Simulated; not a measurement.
# singlet OH− at 6 levels

Wanted: a comparison of 6 runs (B2PLYP/3-21G, revPBE/3-21G, wB97M-V/3-21G, wB97X/cc-pVDZ, MP2/3-21G, CCSDT/cc-pVDZ) of singlet OH−. 

The calculation is run with an electronic-structure code.

62 further runs of the same task are left out: 62 set aside as unsound or not needed.

## (1) The molecule

OH−: 2 atoms, total charge -1, spin state singlet. SMILES of the parent species: `[OH]`. Geometry: relaxed at GFN2-xTB. That shape belongs to the parent species and isn't relaxed for this state.

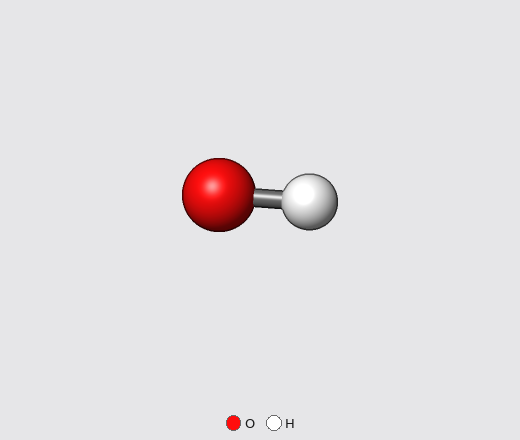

Viewed from a chosen angle; oxygen red, hydrogen white.

## (2) The energy at B2PLYP/3-21G (run 1)

Contents of input.yaml:

```yaml
crystal:
  periodic: [false, false, false]
  atoms:
    - {symbol: O, position_ang: [0.411770, -0.131830, 0.212430]}
    - {symbol: H, position_ang: [-0.411770, 0.131830, -0.212430]}
basis:
  gaussian: {orbitals: 3-21G.json}
total_charge: -1
correlation: {frozen_orbitals: {H: 0, O: 1}}
accuracy: high
hamiltonian: {xc: {name: B2PLYP}}
```

The basis set 3-21G is read from a file made from the Basis Set Exchange's data (not shown).

The run is started by

```
$ dft run input.yaml --threads 1 --pin off --max-ram 2610MiB --events-out events.jsonl --progress --plain --runs-dir runs
```

The log of the run:

```text
Warning: RAYON_NUM_THREADS=1 ignored (pool sized by the plan → 1); use --threads N
Functional definition: B2PLYP
  name "B2PLYP"
  parameter a = 0.53
  parameter c = 0.27
  exchange = (1 - a)*b88_x + a*exact_x
  correlation = (1 - c)*lyp_c + c*(mp2_os + mp2_ss)
150 factors; integrals over basis functions are off by at most 5.2e-9 eV
mean field evaluation 1: about -2043.6987 eV, gradient 1.1e1 eV
mean field evaluation 2: about -2043.6946 eV, gradient 1.1e1 eV
mean field evaluation 4: about -2044.0054 eV, gradient 1.6e0 eV
mean field evaluation 8: about -2044.0083 eV, gradient 4.1e-3 eV
mean field evaluation 16: about -2044.0083 eV, gradient 4.3e-8 eV
mean field -2044.00829435 eV, -75.1159193389 hartree, gradient 4.3e-8 eV, S^2 0.000000; 0 other end points of the search recorded, 0 dependent functions left out
1 core orbitals not correlated: weight in the atoms' cores, before any rotation towards them, 1.000 or more for the frozen orbitals, at most 0.000 for the correlated occupied ones
reference -2044.00830341 eV, -75.1159196718 hartree; 4, 4 occupied and 6, 6 virtual orbitals, 150 factors
second order -3.53747551 eV of doubles, -0.00000000 eV of singles
Total energy: -2044.96342180 eV, -75.1510196251 hartree
```

It took 0.26 s on 1 thread of Arm Neoverse V2, shared host.

## (3) A single-point energy at revPBE/3-21G (run 2)

Contents of job.yaml:

```yaml
crystal:
  periodic: [false, false, false]
  atoms:
    - {symbol: O, position_ang: [0.411770, -0.131830, 0.212430]}
    - {symbol: H, position_ang: [-0.411770, 0.131830, -0.212430]}
basis:
  gaussian:
    orbitals: 3-21G.json
total_charge: -1
hamiltonian:
  xc: {name: revPBE}
accuracy: high
```

The basis set 3-21G is read from a file made from the Basis Set Exchange's data (not shown).

The run is started by

```
$ dft run job.yaml --threads 1 --pin off --max-ram 2610MiB --events-out events.jsonl --progress --plain --runs-dir runs
```

The log of the run:

```text
Warning: RAYON_NUM_THREADS=1 ignored (pool sized by the plan → 1); use --threads N
Functional definition: revPBE
  name "revPBE"
  parameter kappa = 1.245
  parameter beta = 0.06672455060314922
  exchange = pbe_x(kappa = kappa, mu = beta*pi^2/3)
  correlation = pbe_c(beta = beta)
150 factors; integrals over basis functions are off by at most 5.2e-9 eV
mean field evaluation 1: about -2046.1629 eV, gradient 1.6e1 eV
mean field evaluation 2: about -2045.9577 eV, gradient 2.0e1 eV
mean field evaluation 4: about -2046.5566 eV, gradient 1.6e-1 eV
mean field evaluation 8: about -2046.5500 eV, gradient 1.3e-3 eV
mean field evaluation 16: about -2046.5500 eV, gradient 1.9e-9 eV
mean field -2046.54999108 eV, -75.2093249708 hartree, gradient 1.9e-9 eV, S^2 0.000000; 0 other end points of the search recorded, 0 dependent functions left out
reference -2046.54999217 eV, -75.2093250109 hartree; 5, 5 occupied and 6, 6 virtual orbitals, 150 factors
Total energy: -2046.54999217 eV, -75.2093250109 hartree
```

It took 0.2 s on 1 thread of Arm Neoverse V2, shared host.

Runs 3 to 4 aren't shown in full; the table further down has their settings and results.

## (4) The energy at MP2/3-21G (run 5)

Contents of molecule.yaml:

```yaml
crystal:
  periodic: [false, false, false]
  atoms:
    - {symbol: O, position_ang: [0.411770, -0.131830, 0.212430]}
    - {symbol: H, position_ang: [-0.411770, 0.131830, -0.212430]}
basis:
  gaussian: {orbitals: 3-21G.json}
total_charge: -1
correlation: {method: mp2, frozen_orbitals: {H: 0, O: 1}}
accuracy: high
```

The basis set 3-21G is read from a file made from the Basis Set Exchange's data (not shown).

The run is started by

```
$ dft run molecule.yaml --threads 1 --pin off --max-ram 2610MiB --events-out events.jsonl --progress --plain --runs-dir runs
```

The log of the run:

```text
Warning: RAYON_NUM_THREADS=1 ignored (pool sized by the plan → 1); use --threads N
Functional definition: HF
  name "HF"
  exchange = exact_x
  correlation = 0
150 factors; integrals over basis functions are off by at most 5.2e-9 eV
mean field evaluation 1: about -2036.7220 eV, gradient 1.2e1 eV
mean field evaluation 2: about -2036.7212 eV, gradient 1.2e1 eV
mean field evaluation 4: about -2037.2020 eV, gradient 9.3e-1 eV
mean field evaluation 8: about -2037.2042 eV, gradient 1.3e-3 eV
mean field -2037.20417307 eV, -74.8658724938 hartree, gradient 2.6e-8 eV, S^2 0.000000; 0 other end points of the search recorded, 0 dependent functions left out
1 core orbitals not correlated: weight in the atoms' cores, before any rotation towards them, 1.000 or more for the frozen orbitals, at most 0.000 for the correlated occupied ones
reference -2037.20417307 eV, -74.8658724938 hartree; 4, 4 occupied and 6, 6 virtual orbitals, 150 factors
second order -2.94915499 eV of doubles, -0.00000000 eV of singles
Total energy: -2040.15332806 eV, -74.9742519405 hartree
```

It took 0.06 s on 1 thread of Arm Neoverse V2, shared host.

## (5) The energy at CCSDT/cc-pVDZ (run 6)

Contents of run.yaml:

```yaml
crystal:
  periodic: [false, false, false]
  atoms:
    - {symbol: O, position_ang: [0.411770, -0.131830, 0.212430]}
    - {symbol: H, position_ang: [-0.411770, 0.131830, -0.212430]}
basis:
  gaussian:
    orbitals: cc-pVDZ
total_charge: -1
correlation:
  method: ccsdt
  frozen_orbitals: {H: 0, O: 1}
accuracy: high
scf:
  omitted_lower_state_checks: [cluster_reference, increment]
```

The run is started by

```
$ dft run run.yaml --threads 1 --pin off --max-ram 2610MiB --events-out events.jsonl --progress --plain --runs-dir runs
```

The log of the run:

```text
Warning: RAYON_NUM_THREADS=1 ignored (pool sized by the plan → 1); use --threads N
[... 4 set-up lines as earlier in the session ...]
these checks for a lower state are left out or cut short: cluster_reference, increment
305 factors; integrals over basis functions are off by at most 1.6e-9 eV
mean field evaluation 1: about -2049.4581 eV, gradient 1.3e1 eV
mean field evaluation 2: about -2049.4582 eV, gradient 1.3e1 eV
mean field evaluation 4: about -2049.8522 eV, gradient 1.4e0 eV
mean field evaluation 8: about -2049.8570 eV, gradient 4.7e-5 eV
mean field -2049.85701540 eV, -75.3308558730 hartree, gradient 1.4e-8 eV, S^2 0.000000; 0 other end points of the search recorded, 0 dependent functions left out
1 core orbitals not correlated: weight in the atoms' cores, before any rotation towards them, 1.000 or more for the frozen orbitals, at most 0.000 for the correlated occupied ones
reference -2049.85701540 eV, -75.3308558730 hartree; 4, 4 occupied and 14, 14 virtual orbitals, 305 factors
second order -5.29401044 eV of doubles, -0.00000000 eV of singles
cycle   1  -5.38868788 eV  change   -9.5e-2 eV  update   3.5e-2
cycle   2  -5.53064958 eV  change   -1.4e-1 eV  update   1.3e-2
cycle   3  -5.56214929 eV  change   -3.1e-2 eV  update   4.8e-3
cycle   4  -5.56053785 eV  change    1.6e-3 eV  update   1.2e-3
cycle   5  -5.56009748 eV  change    4.4e-4 eV  update   4.6e-4
cycle   6  -5.56027074 eV  change   -1.7e-4 eV  update   1.4e-4
cycle   7  -5.56022538 eV  change    4.5e-5 eV  update   4.2e-5
cycle   8  -5.56020116 eV  change    2.4e-5 eV  update   1.6e-5
cycle   9  -5.56020374 eV  change   -2.6e-6 eV  update   4.1e-6
cycle  10  -5.56020293 eV  change    8.1e-7 eV  update   9.8e-7
cycle  11  -5.56020355 eV  change   -6.2e-7 eV  update   2.7e-7
cycle  12  -5.56020372 eV  change   -1.7e-7 eV  update   8.1e-8
cycle  13  -5.56020372 eV  change    4.8e-9 eV  update   2.3e-8
cycle  14  -5.56020375 eV  change   -2.9e-8 eV  update   1.5e-8
cycle  15  -5.56020371 eV  change    3.6e-8 eV  update   8.8e-9
cycle  16  -5.56020415 eV  change   -4.4e-7 eV  update   4.4e-8
cycle  17  -5.56020416 eV  change   -9.9e-9 eV  update   1.3e-8
cycle  18  -5.56020418 eV  change   -1.9e-8 eV  update   5.2e-9
cycle  19  -5.56020418 eV  change   -1.8e-9 eV  update   1.9e-9
cycle  20  -5.56020418 eV  change   -1.1e-9 eV  update  9.2e-10
cycle  21  -5.56020418 eV  change   -1.1e-9 eV  update  4.2e-10
cycle  22  -5.56020418 eV  change  -9.2e-10 eV  update  2.7e-10
cycle  23  -5.56020418 eV  change  -7.1e-10 eV  update  1.3e-10
Total energy: -2055.41721958 eV, -75.5351896078 hartree
Checks for a lower state left out: cluster_reference, increment
```

It took 0.38 s on 1 thread of Arm Neoverse V2, shared host.

## (6) Overview of the runs

| run | level | frozen core orbitals | energy (Eh) | wall time |
| --- | --- | --- | --- | --- |
| 1 | B2PLYP/3-21G | 1 | -75.151020 | 0.26 s |
| 2 | revPBE/3-21G | – | -75.209325 | 0.2 s |
| 3 | wB97M-V/3-21G | – | -75.215017 | 2.2 s |
| 4 | wB97X/cc-pVDZ | – | -75.700827 | 1.1 s |
| 5 | MP2/3-21G | 1 | -74.974252 | 0.06 s |
| 6 | CCSDT/cc-pVDZ | 1 | -75.535190 | 0.38 s |

## (7) Results

| quantity | value |
| --- | --- |
| run 6: total energy | -75.53519 Eh |
| run 6: correlation energy (1 core orbital frozen) | -204.3 mEh |
| run 6: T1 diagnostic | 0.005 |

Totals of different functionals can't be ranked against each other. All runs together took 4.2 s, the longest 2.2 s.
